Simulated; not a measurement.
# Match the bands to the compounds

AlN and GaN in single layers of one structure, both calculated with the PBE functional. They differ in one element alone, Al and Ga, which stand in one column of the periodic table. Each panel has its zero at its own valence-band top.

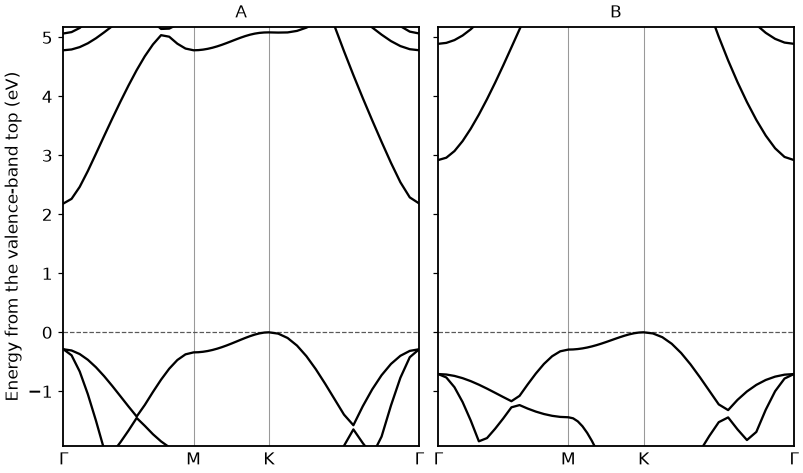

**Which panel shows which compound? The gap falls down the column in these runs.**

A is GaN and B is AlN.

```
compound  a (Å)  gap on the path (eV)      kind  valence top  conduction bottom
     AlN   3.12                  2.92  indirect            K                  Γ
     GaN   3.21                  2.18  indirect            K                  Γ
```

Both gaps are indirect on this path.

Run times and hardware (SCF, bands and DOS, PBE-D3(BJ), 2 atoms, k-mesh 18×18×1, cutoff 420 eV), on shared hosts:

| formula | hardware | wall time |
| --- | --- | --- |
| AlN | 2 threads of Arm Neoverse N1 | 8.2 s |
| GaN | 2 threads of Arm Neoverse V2 | 5.6 s |
